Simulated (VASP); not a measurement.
WCl₅: geometry relaxation (part 1 of 5)

WCl₅ (6 atoms in the cell), computed with Kohn-Sham DFT of a periodic cell, PBE, VASP PAW PBE potentials, recommended, no spin polarisation (VASP 6.6.1).

The structure was built on a prototype by a generator; it need not be a known phase. The run did not end well.

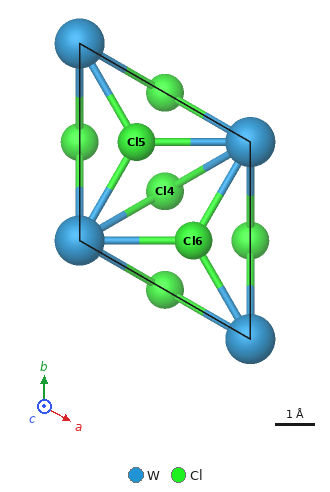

**Figure 1.** The input geometry (ball-and-stick view of the cell of the calculation, along the c axis; atoms are numbered from 1 in the order of the input). An atom can appear more than once, as a periodic image.

INCAR:
```
SYSTEM = WCl5
PREC     = Normal         ! precision mode
ENCUT    = 520            ! plane-wave cutoff, eV
EDIFF    = 1E-4           ! SCF threshold, eV
ISMEAR   = 0              ! smearing method
SIGMA    = 0.15           ! smearing width, eV
LREAL    = .False.        ! projectors in reciprocal space
LASPH    = .True.         ! aspherical terms in the spheres
NELM     = 60             ! most SCF steps
ALGO     = Fast           ! electronic algorithm
ISIF     = 3              ! what is computed and relaxed
LWAVE    = .False.        ! write WAVECAR
LCHARG   = .False.        ! write CHGCAR
GGA      = PE             ! functional
IBRION   = 2              ! ionic algorithm
NSW      = 24             ! ionic steps
EDIFFG   = -0.08          ! ionic threshold
```

KPOINTS:
```
Automatic mesh
0
Gamma
  3 3 2
  0 0 0
```

POSCAR:
```
WCl5
1.0
    5.0565897300      0.0000000000      0.0000000000
   -2.5282948600      4.3791351600      0.0000000000
    0.0000000000      0.0000000000      7.9768751700
W Cl
1 5
Direct
    0.0000000000      0.0000000000      0.5791376000
    0.5000000000      0.0000000000      0.3385398400
    0.0000000000      0.5000000000      0.3385398400
    0.5000000000      0.5000000000      0.3385398400
    0.3333333300      0.6666666700      0.5849419900
    0.6666666700      0.3333333300      0.5849419900
```

Launch command:
```bash
cat potpaw_PBE.64/W_sv/POTCAR potpaw_PBE.64/Cl/POTCAR > POTCAR
mpirun -np 1 vasp_std > vasp.out
```

OSZICAR:
```
N       E                     dE             d eps       ncg     rms          rms(c)
DAV:   1     0.434812991057E+03    0.43481E+03   -0.24113E+04   396   0.148E+03
DAV:   2     0.319313232999E+02   -0.40288E+03   -0.39041E+03   462   0.324E+02
DAV:   3    -0.137227623973E+02   -0.45654E+02   -0.44305E+02   438   0.107E+02
DAV:   4    -0.162353066664E+02   -0.25125E+01   -0.23652E+01   489   0.213E+01
DAV:   5    -0.163498829817E+02   -0.11458E+00   -0.11238E+00   452   0.381E+00    0.292E+01
RMM:   6    -0.295424396542E+02   -0.13193E+02   -0.65344E+01   431   0.307E+01    0.259E+01
RMM:   7    -0.106550180573E+02    0.18887E+02   -0.10648E+01   369   0.159E+01    0.128E+01
RMM:   8    -0.106070697903E+02    0.47948E-01   -0.19461E+00   394   0.634E+00    0.520E+00
RMM:   9    -0.105759556248E+02    0.31114E-01   -0.51254E-01   498   0.272E+00    0.189E+00
RMM:  10    -0.105711275746E+02    0.48281E-02   -0.16436E-01   457   0.138E+00    0.116E+00
RMM:  11    -0.105736312447E+02   -0.25037E-02   -0.10594E-01   440   0.778E-01    0.551E-01
RMM:  12    -0.105768552915E+02   -0.32240E-02   -0.53376E-02   494   0.503E-01    0.228E-01
RMM:  13    -0.105807487063E+02   -0.38934E-02   -0.44261E-02   466   0.297E-01    0.179E-01
RMM:  14    -0.105830280177E+02   -0.22793E-02   -0.25425E-02   355   0.188E-01    0.710E-02
RMM:  15    -0.105850516272E+02   -0.20236E-02   -0.19820E-02   273   0.122E-01    0.785E-02
RMM:  16    -0.105862739435E+02   -0.12223E-02   -0.11901E-02   263   0.974E-02    0.547E-02
RMM:  17    -0.105871946352E+02   -0.92069E-03   -0.94907E-03   239   0.724E-02    0.312E-02
RMM:  18    -0.105877092540E+02   -0.51462E-03   -0.50487E-03   213   0.600E-02    0.143E-02
RMM:  19    -0.105882587421E+02   -0.54949E-03   -0.54355E-03   222   0.552E-02    0.130E-02
RMM:  20    -0.105885267773E+02   -0.26804E-03   -0.25961E-03   145   0.398E-02    0.123E-02
RMM:  21    -0.105887851156E+02   -0.25834E-03   -0.25411E-03   124   0.327E-02    0.127E-02
RMM:  22    -0.105889270486E+02   -0.14193E-03   -0.13760E-03    94   0.287E-02    0.151E-02
RMM:  23    -0.105890496990E+02   -0.12265E-03   -0.12064E-03   136   0.292E-02    0.667E-03
RMM:  24    -0.105891550963E+02   -0.10540E-03   -0.10378E-03    91   0.237E-02    0.111E-02
RMM:  25    -0.105892334945E+02   -0.78398E-04   -0.72687E-04   108   0.224E-02
   1 F= -.10589233E+02 E0= -.10514552E+02  d E =-.105892E+02
       N       E                     dE             d eps       ncg     rms          rms(c)
DAV:   1    -0.492821428808E+02   -0.38693E+02   -0.12520E+03   348   0.230E+02    0.690E+01
RMM:   2    -0.593112932753E+02   -0.10029E+02   -0.19709E+02   406   0.769E+01    0.345E+01
RMM:   3    -0.242490302292E+02    0.35062E+02   -0.32033E+01   391   0.327E+01    0.312E+01
RMM:   4    -0.274918169533E+02   -0.32428E+01   -0.30931E+01   394   0.242E+01    0.298E+01
RMM:   5    -0.156586911079E+02    0.11833E+02   -0.42426E+00   358   0.119E+01    0.207E+01
RMM:   6    -0.185562421816E+02   -0.28976E+01   -0.31735E+00   416   0.849E+00    0.173E+01
RMM:   7    -0.156309007481E+02    0.29253E+01   -0.35010E+00   425   0.816E+00    0.535E+00
RMM:   8    -0.194970899667E+02   -0.38662E+01   -0.30761E+00   439   0.601E+00    0.183E+01
RMM:   9    -0.187662230449E+02    0.73087E+00   -0.52731E-01   492   0.246E+00    0.176E+01
RMM:  10    -0.152230042714E+02    0.35432E+01   -0.11351E+00   496   0.365E+00    0.248E+00
RMM:  11    -0.151770855261E+02    0.45919E-01   -0.16362E-01   446   0.145E+00    0.205E+00
RMM:  12    -0.153341821473E+02   -0.15710E+00   -0.20834E-01   481   0.157E+00    0.274E+00
RMM:  13    -0.152613400331E+02    0.72842E-01   -0.43580E-02   450   0.844E-01    0.214E+00
RMM:  14    -0.152600885788E+02    0.12515E-02   -0.42336E-02   460   0.756E-01    0.188E+00
RMM:  15    -0.152056198987E+02    0.54469E-01   -0.82540E-02   542   0.114E+00    0.136E+00
RMM:  16    -0.152138323079E+02   -0.82124E-02   -0.11072E-02   404   0.430E-01    0.150E+00
RMM:  17    -0.151759534701E+02    0.37879E-01   -0.13944E-02   452   0.457E-01    0.104E+00
RMM:  18    -0.151636727853E+02    0.12281E-01   -0.58043E-03   419   0.255E-01    0.780E-01
RMM:  19    -0.151562527499E+02    0.74200E-02   -0.36749E-03   442   0.223E-01    0.551E-01
RMM:  20    -0.151514302335E+02    0.48225E-02   -0.38848E-03   445   0.214E-01    0.334E-01
RMM:  21    -0.151498842223E+02    0.15460E-02   -0.23082E-03   416   0.173E-01    0.178E-01
RMM:  22    -0.151501825237E+02   -0.29830E-03   -0.75492E-04   247   0.810E-02    0.203E-01
RMM:  23    -0.151497848997E+02    0.39762E-03   -0.81793E-04   314   0.945E-02    0.135E-01
RMM:  24    -0.151499935414E+02   -0.20864E-03   -0.12899E-03   370   0.124E-01    0.149E-01
RMM:  25    -0.151498635496E+02    0.12999E-03   -0.86793E-04   335   0.110E-01    0.959E-02
RMM:  26    -0.151497926863E+02    0.70863E-04   -0.27607E-04   209   0.445E-02
   2 F= -.15149793E+02 E0= -.15048193E+02  d E =-.456056E+01
       N       E                     dE             d eps       ncg     rms          rms(c)
DAV:   1    -0.152490364061E+02   -0.99173E-01   -0.40440E+00   358   0.117E+01    0.213E+00
RMM:   2    -0.152179968444E+02    0.31040E-01   -0.30341E-01   371   0.335E+00    0.171E+00
RMM:   3    -0.151956819893E+02    0.22315E-01   -0.80493E-02   384   0.152E+00    0.138E+00
RMM:   4    -0.151601945662E+02    0.35487E-01   -0.25653E-02   372   0.933E-01    0.400E-01
RMM:   5    -0.151584040173E+02    0.17905E-02   -0.11052E-02   400   0.534E-01    0.266E-01
RMM:   6    -0.151594196710E+02   -0.10157E-02   -0.30074E-03   424   0.272E-01    0.121E-01
RMM:   7    -0.151601671416E+02   -0.74747E-03   -0.11113E-03   377   0.165E-01    0.527E-02
RMM:   8    -0.151603649501E+02   -0.19781E-03   -0.41880E-04   225   0.858E-02    0.188E-02
RMM:   9    -0.151604506981E+02   -0.85748E-04   -0.19275E-04   193   0.570E-02
   3 F= -.15160451E+02 E0= -.15060878E+02  d E =-.457122E+01
       N       E                     dE             d eps       ncg     rms          rms(c)
DAV:   1    -0.193695583812E+02   -0.42092E+01   -0.14013E+02   348   0.768E+01    0.184E+01
RMM:   2    -0.167276389905E+02    0.26419E+01   -0.70382E+00   382   0.169E+01    0.657E+00
RMM:   3    -0.167444346674E+02   -0.16796E-01   -0.31578E+00   403   0.874E+00    0.604E+00
RMM:   4    -0.157305151222E+02    0.10139E+01   -0.11077E+00   370   0.632E+00    0.319E+00
RMM:   5    -0.156368642241E+02    0.93651E-01   -0.44142E-01   382   0.334E+00    0.201E+00
RMM:   6    -0.156169247539E+02    0.19939E-01   -0.78966E-02   395   0.162E+00    0.149E+00
RMM:   7    -0.156079908753E+02    0.89339E-02   -0.60798E-02   388   0.125E+00    0.708E-01
RMM:   8    -0.156002492951E+02    0.77416E-02   -0.23299E-02   422   0.690E-01    0.269E-01
RMM:   9    -0.156006563423E+02   -0.40705E-03   -0.98337E-03   428   0.364E-01    0.222E-01
RMM:  10    -0.156004128071E+02    0.24354E-03   -0.46386E-03   379   0.206E-01    0.856E-02
RMM:  11    -0.156005702888E+02   -0.15748E-03   -0.16362E-03   253   0.104E-01    0.887E-02
RMM:  12    -0.156005274882E+02    0.42801E-04   -0.12387E-03   248   0.878E-02    0.291E-02
RMM:  13    -0.156005486773E+02   -0.21189E-04   -0.45414E-04   207   0.454E-02
   4 F= -.15600549E+02 E0= -.15515175E+02  d E =-.440098E+00
       N       E                     dE             d eps       ncg     rms          rms(c)
DAV:   1    -0.156231820243E+02   -0.22655E-01   -0.71726E-01   378   0.559E+00    0.131E+00
RMM:   2    -0.156288355579E+02   -0.56535E-02   -0.44159E-02   399   0.131E+00    0.116E+00
RMM:   3    -0.156122579184E+02    0.16578E-01   -0.15656E-02   382   0.670E-01    0.703E-01
RMM:   4    -0.156039226420E+02    0.83353E-02   -0.88560E-03   349   0.574E-01    0.150E-01
RMM:   5    -0.156038331996E+02    0.89442E-04   -0.22088E-03   409   0.269E-01    0.107E-01
RMM:   6    -0.156037800111E+02    0.53189E-04   -0.46684E-04   270   0.124E-01
   5 F= -.15603780E+02 E0= -.15517497E+02  d E =-.443329E+00
       N       E                     dE             d eps       ncg     rms          rms(c)
DAV:   1    -0.156053301227E+02   -0.14969E-02   -0.60883E-02   353   0.163E+00    0.384E-01
RMM:   2    -0.156058678850E+02   -0.53776E-03   -0.39670E-03   396   0.388E-01    0.368E-01
RMM:   3    -0.156043153503E+02    0.15525E-02   -0.14093E-03   368   0.200E-01    0.217E-01
RMM:   4    -0.156035769668E+02    0.73838E-03   -0.83632E-04   315   0.174E-01    0.443E-02
RMM:   5    -0.156035668165E+02    0.10150E-04   -0.21617E-04   208   0.829E-02
   6 F= -.15603567E+02 E0= -.15516934E+02  d E =-.443116E+00
       N       E                     dE             d eps       ncg     rms          rms(c)
DAV:   1    -0.156120398343E+02   -0.84629E-02   -0.45735E-01   348   0.602E+00    0.695E-01
RMM:   2    -0.156098290502E+02    0.22108E-02   -0.72507E-02   408   0.155E+00    0.552E-01
RMM:   3    -0.156110780260E+02   -0.12490E-02   -0.23381E-02   428   0.673E-01    0.578E-01
RMM:   4    -0.156061333581E+02    0.49447E-02   -0.64421E-03   396   0.409E-01    0.147E-01
RMM:   5    -0.156059036912E+02    0.22967E-03   -0.14665E-03   404   0.199E-01    0.964E-02
RMM:   6    -0.156058936379E+02    0.10053E-04   -0.47971E-04   282   0.119E-01
   7 F= -.15605894E+02 E0= -.15519443E+02  d E =-.232682E-02
       N       E                     dE             d eps       ncg     rms          rms(c)
DAV:   1    -0.156569689311E+02   -0.51065E-01   -0.39993E+00   348   0.178E+01    0.203E+00
RMM:   2    -0.156400324198E+02    0.16937E-01   -0.63858E-01   412   0.460E+00    0.141E+00
RMM:   3    -0.156329755945E+02    0.70568E-02   -0.18924E-01   428   0.195E+00    0.132E+00
RMM:   4    -0.156069777230E+02    0.25998E-01   -0.55120E-02   399   0.120E+00    0.530E-01
RMM:   5    -0.156033562083E+02    0.36215E-02   -0.11020E-02   423   0.563E-01    0.303E-01
RMM:   6    -0.156031401324E+02    0.21608E-03   -0.44050E-03   386   0.354E-01    0.108E-01
RMM:   7    -0.156043148530E+02   -0.11747E-02   -0.18438E-03   403   0.216E-01    0.412E-02
RMM:   8    -0.156051287150E+02   -0.81386E-03   -0.51221E-04   272   0.120E-01    0.229E-02
RMM:   9    -0.156052332054E+02   -0.10449E-03   -0.13737E-04   237   0.599E-02    0.142E-02
RMM:  10    -0.156052514277E+02   -0.18222E-04   -0.55402E-05   193   0.377E-02
   8 F= -.15605251E+02 E0= -.15519590E+02  d E =-.168461E-02
       N       E                     dE             d eps       ncg     rms          rms(c)
DAV:   1    -0.156192262032E+02   -0.13993E-01   -0.85694E-01   348   0.819E+00    0.983E-01
RMM:   2    -0.156123281953E+02    0.68980E-02   -0.13217E-01   408   0.211E+00    0.718E-01
RMM:   3    -0.156190622769E+02   -0.67341E-02   -0.41840E-02   430   0.931E-01    0.809E-01
RMM:   4    -0.156075156849E+02    0.11547E-01   -0.11729E-02   406   0.556E-01    0.191E-01
RMM:   5    -0.156071757606E+02    0.33992E-03   -0.30520E-03   405   0.282E-01    0.127E-01
RMM:   6    -0.156070564121E+02    0.11935E-03   -0.91517E-04   367   0.165E-01    0.496E-02
RMM:   7    -0.156070433241E+02    0.13088E-04   -0.23738E-04   228   0.824E-02
   9 F= -.15607043E+02 E0= -.15520819E+02  d E =-.347651E-02
       N       E                     dE             d eps       ncg     rms          rms(c)
DAV:   1    -0.156080309041E+02   -0.97449E-03   -0.71081E-02   348   0.238E+00    0.278E-01
RMM:   2    -0.156077298035E+02    0.30110E-03   -0.11363E-02   408   0.614E-01    0.233E-01
RMM:   3    -0.156080025849E+02   -0.27278E-03   -0.35482E-03   423   0.270E-01    0.233E-01
RMM:   4    -0.156071380765E+02    0.86451E-03   -0.10197E-03   335   0.163E-01    0.529E-02
RMM:   5    -0.156070974889E+02    0.40588E-04   -0.23427E-04   234   0.801E-02
  10 F= -.15607097E+02 E0= -.15520915E+02  d E =-.353067E-02
       N       E                     dE             d eps       ncg     rms          rms(c)
DAV:   1    -0.155982690777E+02    0.88690E-02   -0.40117E-01   348   0.704E+00    0.442E-01
RMM:   2    -0.156056486366E+02   -0.73796E-02   -0.12526E-01   426   0.181E+00    0.196E-01
RMM:   3    -0.156109718492E+02   -0.53232E-02   -0.41028E-02   474   0.656E-01    0.358E-01
RMM:   4    -0.156095701845E+02    0.14017E-02   -0.51448E-03   392   0.271E-01    0.109E-01
RMM:   5    -0.156093043342E+02    0.26585E-03   -0.90803E-04   306   0.137E-01    0.805E-02
RMM:   6    -0.156090149635E+02    0.28937E-03   -0.87694E-04   365   0.130E-01    0.296E-02
RMM:   7    -0.156090234783E+02   -0.85148E-05   -0.39457E-04   268   0.847E-02
  11 F= -.15609023E+02 E0= -.15522125E+02  d E =-.192599E-02
       N       E                     dE             d eps       ncg     rms          rms(c)
DAV:   1    -0.155214304366E+02    0.87585E-01   -0.36173E+00   348   0.210E+01    0.140E+00
RMM:   2    -0.155933418280E+02   -0.71911E-01   -0.11099E+00   422   0.542E+00    0.760E-01
RMM:   3    -0.156302971590E+02   -0.36955E-01   -0.34075E-01   460   0.197E+00    0.993E-01
RMM:   4    -0.156209997426E+02    0.92974E-02   -0.46800E-02   414   0.850E-01    0.378E-01
RMM:   5    -0.156182159097E+02    0.27838E-02   -0.84326E-03   406   0.420E-01    0.236E-01
RMM:   6    -0.156160934206E+02    0.21225E-02   -0.69912E-03   410   0.366E-01    0.866E-02
RMM:   7    -0.156161415662E+02   -0.48146E-04   -0.24717E-03   404   0.216E-01    0.463E-02
RMM:   8    -0.156160351830E+02    0.10638E-03   -0.38428E-04   252   0.103E-01    0.204E-02
RMM:   9    -0.156160171861E+02    0.17997E-04   -0.25479E-04   204   0.579E-02
  12 F= -.15616017E+02 E0= -.15528024E+02  d E =-.891970E-02
       N       E                     dE             d eps       ncg     rms          rms(c)
DAV:   1    -0.152692464592E+02    0.34679E+00   -0.14528E+01   358   0.415E+01    0.296E+00
RMM:   2    -0.155822740647E+02   -0.31303E+00   -0.45062E+00   422   0.112E+01    0.170E+00
RMM:   3    -0.156429755146E+02   -0.60701E-01   -0.14083E+00   448   0.412E+00    0.975E-01
RMM:   4    -0.156455012709E+02   -0.25258E-02   -0.15468E-01   417   0.163E+00    0.634E-01
RMM:   5    -0.156393050843E+02    0.61962E-02   -0.36911E-02   430   0.840E-01    0.411E-01
RMM:   6    -0.156341387916E+02    0.51663E-02   -0.18231E-02   395   0.619E-01    0.152E-01
RMM:   7    -0.156344996565E+02   -0.36086E-03   -0.74357E-03   402   0.364E-01    0.905E-02
RMM:   8    -0.156341734318E+02    0.32622E-03   -0.13807E-03   340   0.175E-01    0.412E-02
RMM:   9    -0.156341580570E+02    0.15375E-04   -0.12979E-03   327   0.104E-01    0.241E-02
RMM:  10    -0.156341600354E+02   -0.19784E-05   -0.21086E-04   214   0.530E-02
  13 F= -.15634160E+02 E0= -.15549727E+02  d E =-.270625E-01
       N       E                     dE             d eps       ncg     rms          rms(c)
DAV:   1    -0.142456328139E+02    0.13885E+01   -0.58627E+01   358   0.802E+01    0.706E+00
RMM:   2    -0.162190319420E+02   -0.19734E+01   -0.22436E+01   428   0.249E+01    0.104E+01
RMM:   3    -0.158612223890E+02    0.35781E+00   -0.46068E+00   433   0.900E+00    0.480E+00
RMM:   4    -0.156856690559E+02    0.17555E+00   -0.80951E-01   423   0.384E+00    0.181E+00
RMM:   5    -0.156755870340E+02    0.10082E-01   -0.17390E-01   437   0.191E+00    0.112E+00
RMM:   6    -0.156583349586E+02    0.17252E-01   -0.46289E-02   401   0.114E+00    0.516E-01
RMM:   7    -0.156559958771E+02    0.23391E-02   -0.28548E-02   406   0.834E-01    0.170E-01
RMM:   8    -0.156556473758E+02    0.34850E-03   -0.45390E-03   415   0.378E-01    0.100E-01
RMM:   9    -0.156554308449E+02    0.21653E-03   -0.30739E-03   388   0.204E-01    0.435E-02
RMM:  10    -0.156554858254E+02   -0.54980E-04   -0.11192E-03   277   0.105E-01    0.241E-02
RMM:  11    -0.156554697581E+02    0.16067E-04   -0.29748E-04   237   0.658E-02
  14 F= -.15655470E+02 E0= -.15584514E+02  d E =-.483723E-01
       N       E                     dE             d eps       ncg     rms          rms(c)
DAV:   1    -0.156553946784E+02    0.91147E-04   -0.29256E-02   358   0.184E+00    0.139E-01
RMM:   2    -0.156557143487E+02   -0.31967E-03   -0.85682E-03   406   0.478E-01    0.653E-02
RMM:   3    -0.156559641076E+02   -0.24976E-03   -0.28729E-03   350   0.176E-01    0.318E-02
RMM:   4    -0.156559587522E+02    0.53554E-05   -0.29836E-04   233   0.666E-02
  15 F= -.15655959E+02 E0= -.15585036E+02  d E =-.488994E-03
       N       E                     dE             d eps       ncg     rms          rms(c)
DAV:   1    -0.156525628183E+02    0.34013E-02   -0.25646E-01   358   0.547E+00    0.397E-01
RMM:   2    -0.156553898031E+02   -0.28270E-02   -0.72670E-02   420   0.140E+00    0.198E-01
RMM:   3    -0.156574042036E+02   -0.20144E-02   -0.22870E-02   428   0.510E-01    0.103E-01
RMM:   4    -0.156573608713E+02    0.43332E-04   -0.21587E-03   333   0.195E-01    0.909E-02
RMM:   5    -0.156572789972E+02    0.81874E-04   -0.55401E-04   257   0.985E-02
  16 F= -.15657279E+02 E0= -.15586831E+02  d E =-.180924E-02
       N       E                     dE             d eps       ncg     rms          rms(c)
DAV:   1    -0.156414795285E+02    0.15881E-01   -0.10135E+00   358   0.109E+01    0.787E-01
RMM:   2    -0.156514183455E+02   -0.99388E-02   -0.28652E-01   416   0.279E+00    0.374E-01
RMM:   3    -0.156594625428E+02   -0.80442E-02   -0.91016E-02   445   0.103E+00    0.197E-01
RMM:   4    -0.156594158829E+02    0.46660E-04   -0.83529E-03   406   0.388E-01    0.182E-01
RMM:   5    -0.156591756471E+02    0.24024E-03   -0.22109E-03   337   0.193E-01    0.122E-01
RMM:   6    -0.156587725541E+02    0.40309E-03   -0.17657E-03   391   0.190E-01    0.521E-02
RMM:   7    -0.156587898788E+02   -0.17325E-04   -0.54856E-04   290   0.104E-01
  17 F= -.15658790E+02 E0= -.15589284E+02  d E =-.332012E-02
       N       E                     dE             d eps       ncg     rms          rms(c)
DAV:   1    -0.155844559007E+02    0.74317E-01   -0.41567E+00   358   0.220E+01    0.153E+00
RMM:   2    -0.156273788818E+02   -0.42923E-01   -0.11753E+00   414   0.570E+00    0.688E-01
RMM:   3    -0.156622816905E+02   -0.34903E-01   -0.37940E-01   442   0.209E+00    0.498E-01
RMM:   4    -0.156628033397E+02   -0.52165E-03   -0.40922E-02   434   0.821E-01    0.475E-01
RMM:   5    -0.156600893299E+02    0.27140E-02   -0.82444E-03   397   0.417E-01    0.253E-01
RMM:   6    -0.156586215387E+02    0.14678E-02   -0.10332E-02   429   0.448E-01    0.155E-01
```

Cost: the PBE cell relaxation behind this (6 atoms in its input) lasted 3.4 min of wall time on one MPI rank of Intel Xeon Platinum 8559C (Emerald Rapids). The host was shared with other jobs, which can slow a run.
